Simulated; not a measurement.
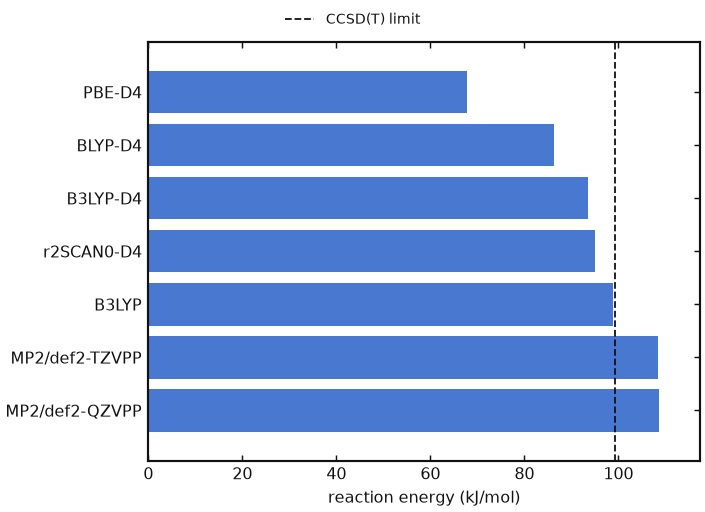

Electronic reaction energy of BSiH₄OBr (BO[SiH2]Br) + SiH₃OF (O[SiH2]F) → Si₂H₄OBrF (O[SiH](F)[SiH2]Br) + BH₃O (BO) (SMILES in brackets) at several levels (functionals in def2-TZVPP unless a basis is named), isolated molecules at PBE0-D4 triple-zeta geometries, minima by their frequencies, no zero-point or thermal terms. The line is frozen-core CCSD(T) at the basis limit (MP2 extrapolated from triple and quadruple zeta, plus CCSD(T) less MP2 in a smaller set). No dispersion term is added to B3LYP. The distance of MP2/def2-TZVPP and MP2/def2-QZVPP to the limit includes basis error.

What range do the values span, the line included?

From 67.8 kJ/mol (PBE-D4) to 108.6 kJ/mol (MP2/def2-QZVPP).

Give the values.

```csv
level,kJ/mol,less CCSD(T) limit
PBE-D4,67.8,−31.6
BLYP-D4,86.3,−13.1
B3LYP-D4,93.6,−5.7
r2SCAN0-D4,95.0,−4.4
B3LYP,98.9,−0.4
MP2/def2-TZVPP,108.5,9.1
MP2/def2-QZVPP,108.6,9.3
CCSD(T) limit,99.3,0.0
```

Caveats: no scalar relativity up to krypton; outer-core shells are correlated without core-valence functions, which makes the correlated values less sure; one conformer of each flexible molecule.
